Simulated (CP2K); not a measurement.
# PBE/DZVP-MOLOPT-SR-GTH (core potential) run of GaNH2F2 (SMILES [NH2][Ga]([F])[F])

What is the vertical singlet–triplet gap of GaNH2F2 at PBE/DZVP-MOLOPT-SR-GTH (core potential)? 

The calculation is run with CP2K 2026.2.

4 further runs of the same task are left out: 2 that didn't finish, 2 set aside as unsound or not needed.

### Step 1. The system as given

GaNH2F2: 6 atoms, total charge 0, spin state singlet. As SMILES, `[NH2][Ga]([F])[F]`. The coordinates come from a PBE0-D4/def2-TZVP relaxation.

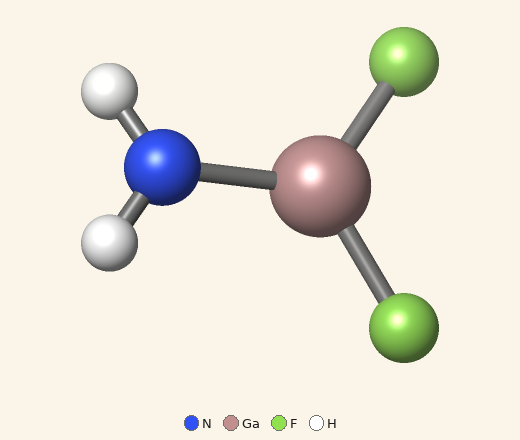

The structure, seen from a chosen angle (nitrogen blue, gallium pink, fluorine green, hydrogen white).

### Step 2. The energy at PBE/DZVP-MOLOPT-SR-GTH (core potential)

File molecule.inp:

```
&GLOBAL
  PROJECT_NAME molecule
  RUN_TYPE ENERGY
  PRINT_LEVEL MEDIUM
&END
&FORCE_EVAL
  METHOD QS
  &DFT
    BASIS_SET_FILE_NAME BASIS_MOLOPT
    POTENTIAL_FILE_NAME GTH_POTENTIALS
    &QS
      METHOD GPW
      EPS_DEFAULT 1.0E-10
    &END
    &MGRID
      CUTOFF 400
      REL_CUTOFF 50
      NGRIDS 4
    &END
    &POISSON
      PERIODIC NONE
      POISSON_SOLVER MULTIPOLE
    &END
    &SCF
      SCF_GUESS ATOMIC
      EPS_SCF 1.0E-06
      MAX_SCF 50
      &OT
        MINIMIZER CG
        PRECONDITIONER FULL_SINGLE_INVERSE
      &END
      &OUTER_SCF
        EPS_SCF 1.0E-06
        MAX_SCF 8
      &END
    &END
    &XC
      &XC_FUNCTIONAL PBE
      &END
    &END
    &PRINT
      &MOMENTS
        PERIODIC F
        REFERENCE COM
        MAX_MOMENT 1
      &END
      &MO_CUBES
        NLUMO 5
        NHOMO -1
        WRITE_CUBE F
      &END
      &HIRSHFELD OFF
      &END
    &END
  &END
  &SUBSYS
    &CELL
      ABC 9.9 10.8 8.8
      PERIODIC NONE
    &END
    &COORD
      UNIT bohr
      N     -0.5621935     1.8211291    -0.3263557
      Ga     0.5370602    -1.3517211     0.0793685
      F      3.1841885    -2.0817223     1.8853798
      F     -0.8603923    -3.9073867    -1.4426169
      H      0.0474321     3.2216051     0.8044564
      H     -2.2667265     2.1771535    -1.0873484
    &END
    &TOPOLOGY
      &CENTER_COORDINATES
      &END
    &END
    &KIND N
      BASIS_SET DZVP-MOLOPT-SR-GTH-q5
      POTENTIAL GTH-PBE-q5
    &END
    &KIND Ga
      BASIS_SET DZVP-MOLOPT-SR-GTH-q13
      POTENTIAL GTH-PBE-q13
    &END
    &KIND F
      BASIS_SET DZVP-MOLOPT-SR-GTH-q7
      POTENTIAL GTH-PBE-q7
    &END
    &KIND H
      BASIS_SET DZVP-MOLOPT-SR-GTH-q1
      POTENTIAL GTH-PBE-q1
    &END
  &END
&END
```

Started as:

```
$ OMP_NUM_THREADS=1 cp2k.psmp -i molecule.inp > molecule.out 2>&1
```

The program printed:

```text
CP2K| version string:                                       CP2K version 2026.2
[...]
 GLOBAL| Method name                                                        CP2K
[...]
 GLOBAL| Run type                                                         ENERGY
[...]
 DFT| Spin restricted Kohn-Sham (RKS) calculation                            RKS
 DFT| Multiplicity                                                             1
[...]
 DFT| Charge                                                                   0
[...]
 FUNCTIONAL| PBE:
 QS| Method:                                                                 GPW
[...]
 QS| Density cutoff [a.u.]:                                                200.0
[...]
 QS| Relative density cutoff [a.u.]:                                        25.0
[...]
                             - Atoms:                                          6
[...]
                             - Spherical basis functions:                     74
[...]
 Number of electrons:                                                         34
[...]
     1 OT CG       0.80E-01    1.6     0.18091365      -132.2727182615 -1.32E+02
[...]
    22 OT CG       0.11E+00    1.7     0.00000080      -134.2652053237 -1.28E-10
  *** SCF run converged in    22 steps ***
[...]
  Overlap energy of the core charge distribution:               0.00000032162731
  Self energy of the core charge distribution:               -253.59035018136376
  Core Hamiltonian energy:                                     73.96538143028536
  Hartree energy:                                              68.18793979534033
  Exchange-correlation energy:                                -22.82817668961884
  Total energy:                                              -134.26520532372959
[...]
                     Mulliken Population Analysis
 #  Atom  Element  Kind  Atomic population                           Net charge
       1     N        1          5.235311                             -0.235311
       2     Ga       2         12.244502                              0.755498
       3     F        3          7.363198                             -0.363198
       4     F        3          7.363960                             -0.363960
       5     H        4          0.896440                              0.103560
       6     H        4          0.896589                              0.103411
 # Total charge                             34.000000                 -0.000000
[...]
  Dipole moment [Debye]
    X= -0.1442842E+01 Y=  0.2957011E+01 Z=  0.1352914E+00  Total=      3.2930247
[...]
 HOMO - LUMO gap [eV] :    4.715986
 ENERGY| Total FORCE_EVAL ( QS ) energy [hartree]           -134.265205323729589
[...]
```

It took 59 s on 1 thread of Intel Xeon at 2.70GHz, shared host; peak memory 0.78 GiB.

### Step 3. The triplet at the same level

File qs.inp:

```
&GLOBAL
    PROJECT qs
    RUN_TYPE ENERGY
    PRINT_LEVEL MEDIUM
&END GLOBAL

&FORCE_EVAL
    METHOD QUICKSTEP
    &DFT
        BASIS_SET_FILE_NAME BASIS_MOLOPT
        POTENTIAL_FILE_NAME GTH_POTENTIALS
        MULTIPLICITY 3
        UNRESTRICTED_KOHN_SHAM T
        # Quickstep
        &QS
            METHOD GPW
            EPS_DEFAULT 1.0E-10
        &END QS
        &MGRID
            CUTOFF 400
            REL_CUTOFF 50
            NGRIDS 4
        &END MGRID
        # no periodic images
        &POISSON
            PERIODIC NONE
            POISSON_SOLVER MULTIPOLE
        &END POISSON
        &SCF
            SCF_GUESS ATOMIC
            EPS_SCF 1.0E-05
            MAX_SCF 40
            &OT
                MINIMIZER DIIS
                PRECONDITIONER FULL_ALL
            &END OT
            &OUTER_SCF
                EPS_SCF 1.0E-05
                MAX_SCF 2
            &END OUTER_SCF
        &END SCF
        # exchange and correlation
        &XC
            &XC_FUNCTIONAL PBE
            &END XC_FUNCTIONAL
        &END XC
        &PRINT
            &MOMENTS
                PERIODIC F
                REFERENCE COM
                MAX_MOMENT 1
            &END MOMENTS
            &MO_CUBES
                NLUMO 2
                NHOMO -1
                WRITE_CUBE F
            &END MO_CUBES
            &HIRSHFELD OFF
            &END HIRSHFELD
        &END PRINT
    &END DFT
    &SUBSYS
        &CELL
            ABC 9.9 10.8 8.8
            PERIODIC NONE
        &END CELL
        &COORD
            UNIT bohr
            N     -0.5621935     1.8211291    -0.3263557
            Ga     0.5370602    -1.3517211     0.0793685
            F      3.1841885    -2.0817223     1.8853798
            F     -0.8603923    -3.9073867    -1.4426169
            H      0.0474321     3.2216051     0.8044564
            H     -2.2667265     2.1771535    -1.0873484
        &END COORD
        &TOPOLOGY
            &CENTER_COORDINATES
            &END CENTER_COORDINATES
        &END TOPOLOGY
        &KIND N
            BASIS_SET DZVP-MOLOPT-SR-GTH-q5
            POTENTIAL GTH-PBE-q5
        &END KIND
        &KIND Ga
            BASIS_SET DZVP-MOLOPT-SR-GTH-q13
            POTENTIAL GTH-PBE-q13
        &END KIND
        &KIND F
            BASIS_SET DZVP-MOLOPT-SR-GTH-q7
            POTENTIAL GTH-PBE-q7
        &END KIND
        &KIND H
            BASIS_SET DZVP-MOLOPT-SR-GTH-q1
            POTENTIAL GTH-PBE-q1
        &END KIND
    &END SUBSYS
&END FORCE_EVAL
```

Started as:

```
$ OMP_NUM_THREADS=1 cp2k.psmp -i qs.inp -o qs.out
```

The program printed:

```text
CP2K| version string:                                       CP2K version 2026.2
[...]
 GLOBAL| Method name                                                        CP2K
[...]
 GLOBAL| Run type                                                         ENERGY
[...]
 DFT| Spin unrestricted (spin-polarized) Kohn-Sham calculation               UKS
 DFT| Multiplicity                                                             3
[...]
 DFT| Charge                                                                   0
[...]
 FUNCTIONAL| PBE:
 QS| Method:                                                                 GPW
[...]
 QS| Density cutoff [a.u.]:                                                200.0
[...]
 QS| Relative density cutoff [a.u.]:                                        25.0
[...]
                             - Atoms:                                          6
[...]
                             - Spherical basis functions:                     74
[...]
 Number of electrons:                                                         18
[...]
     1 OT DIIS     0.15E+00    2.7     0.08082705      -132.2794826273 -1.32E+02
[...]
    11 OT DIIS     0.15E+00    2.8     0.00000470      -134.0808980886 -1.31E-07
  *** SCF run converged in    11 steps ***
[...]
  Overlap energy of the core charge distribution:               0.00000032162731
  Self energy of the core charge distribution:               -253.59035018136376
  Core Hamiltonian energy:                                     74.12909075649210
  Hartree energy:                                              68.17840707592225
  Exchange-correlation energy:                                -22.79804606124018
  Total energy:                                              -134.08089808856226
[...]
                     Mulliken Population Analysis
 #  Atom  Element  Kind  Atomic population (alpha,beta) Net charge  Spin moment
       1     N        1         2.811554     1.953645     0.234801     0.857909
       2     Ga       2         6.943970     5.978947     0.077083     0.965024
       3     F        3         3.690767     3.603605    -0.294372     0.087162
       4     F        3         3.691403     3.604929    -0.296332     0.086474
       5     H        4         0.431133     0.429435     0.139432     0.001698
       6     H        4         0.431172     0.429439     0.139388     0.001733
 # Total charge and spin       18.000000    16.000000    -0.000000     2.000000
[...]
  Dipole moment [Debye]
    X= -0.2085598E+01 Y=  0.5966834E+01 Z= -0.7622852E+00  Total=      6.3666244
[...]
 HOMO - LUMO gap [eV] :    0.506299
 ENERGY| Total FORCE_EVAL ( QS ) energy [hartree]           -134.080898088562265
[...]
```

It took 2.6 min on 1 thread of Intel Xeon at 2.70GHz, shared host; peak memory 0.98 GiB.

### Step 4. What came out

At PBE/DZVP-MOLOPT-SR-GTH (core potential):

```
                                        quantity          value
                           singlet: total energy  -134.26521 Eh
                          singlet: dipole moment         3.29 D
                            singlet: HOMO energy       -6.97 eV
                            singlet: LUMO energy       -2.26 eV
                          singlet: HOMO–LUMO gap        4.72 eV
                           triplet: total energy  -134.08090 Eh
                          triplet: dipole moment         6.37 D
     triplet: HOMO energy (highest over α and β)       -2.65 eV
                                   triplet: ⟨S²⟩          2.003
vertical energy of the triplet above the singlet       5.015 eV
```

**Reading.** At this shape the triplet lies 5.02 eV (116 kcal/mol) above the singlet.
